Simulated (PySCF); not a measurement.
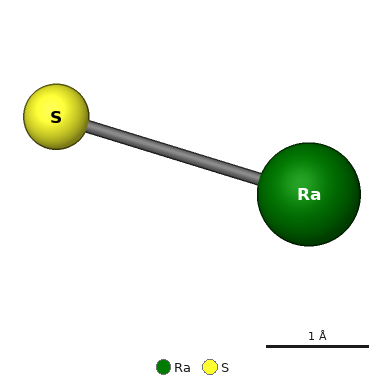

A diatomic species, drawn at its PBE0/cc-pVTZ-DK/X2C bond length. The species is neutral and a spin singlet. Program: PySCF 2.14.0; spin-free X2C-1e, Gaussian nucleus.

Give the equilibrium distance, the harmonic wavenumber and the dissociation energy to ground-configuration atoms with B3LYP/cc-pVTZ-DK/X2C; MP2/cc-pVTZ-DK/X2C; PBE0/cc-pVTZ-DK/X2C.

The species is RaS.

| level | r_e (Å) | ω_e (cm⁻¹) | D_e (eV) |
| --- | --- | --- | --- |
| B3LYP/cc-pVTZ-DK/X2C | 2.641 | 336 | 3.41 |
| MP2/cc-pVTZ-DK/X2C | 2.617 | 349 | 3.44 |
| PBE0/cc-pVTZ-DK/X2C | 2.607 | 354 | 3.70 |
